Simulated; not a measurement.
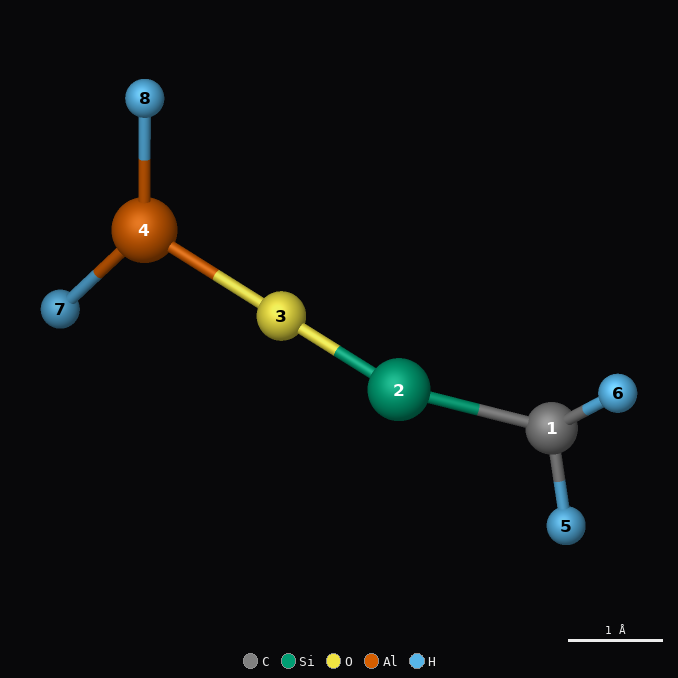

The view is orthographic, and the bar gives the scale. The species has charge +1 and is a spin singlet. Computed geometry: PBE0-D4/def2-TZVP optimisation. No frequency run is at hand to confirm it as a minimum.

Give an XYZ file in the frame of the picture: x to the right, y up, z towards the viewer, origin at the mean of the atomic positions.

```xyz
8
CH4AlOSi
C    2.21  -0.99   0.16
Si   0.57  -0.57   0.47
O   -0.69   0.22   0.07
Al  -2.15   1.14  -0.40
H    2.36  -2.03  -0.12
H    2.91  -0.61   0.91
H   -3.06   0.29  -1.35
H   -2.15   2.55   0.27
```

Timing: the PBE0-D4/def2-TZVP run behind this (8 atoms in its input) took 20 s (wall time) on 2 threads of Intel Xeon 6975P-C. The host was shared, so the time is rough. The program was a development build.
